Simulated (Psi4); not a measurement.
**O₃: property calculation**

The run: property calculation of O₃, SMILES O=[O+][O-]. Method and program: PW91/cc-pCVTZ, RKS, dispersion D4 (Psi4 1.11).

The geometry comes from this level: PBE0-D4/def2-TZVP.

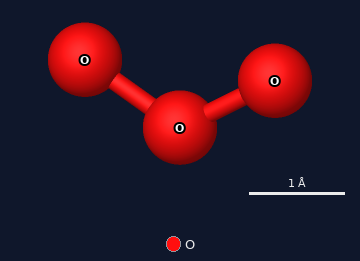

Fig. 1: The structure as given in the input (ball-and-stick view, seen at a tilt). Bond lengths as drawn: O–O 1.24 Å.

**What the run reported**

- outcome: refused by the program
- hardware: 1 thread of Intel Xeon (Sapphire Rapids), 64 GiB of memory available, shared host

**Diagnosis**

The program refused the input: “Fatal Error: Not enough memory for CD.”

**The input (o3.inp)**
```
memory 1600 mb

molecule molecule1 {
  0 1
  O      1.60381056    -1.01270423     0.77384285
  O     -0.43255831    -0.60017702    -0.30122234
  O     -1.17125225     1.61288125    -0.47262050
  units au
  symmetry c1
}

set globals {
  reference rks
  scf_type cd
}

e, wfn = energy('pw91-d4/cc-pCVTZ', return_wfn=True)
oeprop(wfn, 'ESP_AT_NUCLEI', 'QUADRUPOLE')
```

Launch command:
```bash
psi4 -n 1 o3.inp o3.out
```

**What the program printed**
```
Psi4 1.11 release

   => Loading Basis Set <=

    Name: CC-PCVTZ
    Role: ORBITAL
    Keyword: BASIS

   => PW91-D4(BJ,EEQ)ATM: Empirical Dispersion <=

        a1 =       0.395815
        a2 =       4.934058
       alp =      16.000000
        s6 =       1.000000
        s8 =       0.772831
        s9 =       1.000000
        ga =       3.000000
        gc =       2.000000
        wf =       6.000000

         ---------------------------------------------------------
                                   SCF
                              RKS Reference
                        1 Threads,   1525 MiB Core
         ---------------------------------------------------------

  ==> Geometry <==

    Molecular point group: c1
    Full point group: Cs

    Geometry (in Bohr), charge = 0, multiplicity = 1:

       Center              X                  Y                   Z               Mass
    ------------   -----------------  -----------------  -----------------  -----------------
         O            1.778257784094    -1.017059572726    -0.000000000000    15.994914619570
         O           -0.524153215893    -0.602758204655     0.000000000000    15.994914619570
         O           -1.254104568201     1.619817777381    -0.000000000000    15.994914619570

  Running in c1 symmetry.

  Rotational constants: A =      3.93245  B =      0.46614  C =      0.41674 [cm^-1]
  Rotational constants: A = 117891.98521  B =  13974.45958  C =  12493.52543 [MHz]
  Nuclear repulsion =   70.641648351295615

  Charge       = 0
  Multiplicity = 1
  Electrons    = 24
  Nalpha       = 12
  Nbeta        = 12

  ==> Algorithm <==

  SCF Algorithm Type is CD.
  DIIS enabled.
  MOM disabled.
  Fractional occupation disabled.
  Guess Type is SAD.
  Energy threshold   = 1.00e-06
  Density threshold  = 1.00e-06
  Integral threshold = 1.00e-12

  ==> Primary Basis <==

  Basis Set: CC-PCVTZ
    Blend: CC-PCVTZ
    Number of shells: 45
    Number of basis functions: 129
    Number of Cartesian functions: 147
    Spherical Harmonics?: true
    Max angular momentum: 3

  ==> DFT Potential <==

   => LibXC <=

    Version 7.1.2

   => Composite Functional: PW91-D4BJEEQATM <=

    PW91 GGA Exchange-Correlation Functional

    Deriv               =              1
    GGA                 =           TRUE
    Meta                =          FALSE

    Exchange Hybrid     =          FALSE
    MP2 Hybrid          =          FALSE

   => Exchange Functionals <=

    1.0000    XC_GGA_X_PW91

   => Correlation Functionals <=

    1.0000    XC_GGA_C_PW91

   => LibXC Density Thresholds  <==

    XC_GGA_C_PW91:  1.00E-12
    XC_GGA_X_PW91:  1.00E-15

   => Molecular Quadrature <=

    Radial Scheme          =       TREUTLER
    Pruning Scheme         =           NONE
    Nuclear Scheme         =       TREUTLER

    Blocking Scheme        =         OCTREE
    BS radius alpha        =              1
    Pruning alpha          =              1
    Radial Points          =             75
    Spherical Points       =            302
    Total Points           =          63631
    Total Blocks           =            540
    Max Points             =            256
    Max Functions          =            116
    Weights Tolerance      =       1.00E-15

  ==> Integral Setup <==

RuntimeError:
Fatal Error: Not enough memory for CD.

Printing out the relevant lines from the Psithon --> Python processed input file:
      symmetry c1
    ""","molecule1")
    core.IO.set_default_namespace("molecule1")
    core.set_global_option("REFERENCE", "rks")
    core.set_global_option("SCF_TYPE", "cd")
--> e, wfn = energy('pw91-d4/cc-pCVTZ', return_wfn=True)
    oeprop(wfn, 'ESP_AT_NUCLEI', 'QUADRUPOLE')

!----------------------------------------------------------------------------------!
!                                                                                  !
! Fatal Error: Not enough memory for CD.                                           !
!                                                                                  !
!----------------------------------------------------------------------------------!

    Psi4 run time: 0:00:07.74
```

Timing: the Psi4 run behind this (3 atoms in its input) lasted 9 s of wall time on one thread of Intel Xeon Platinum 8488C (Sapphire Rapids). The machine was shared with other jobs, which can slow a run.
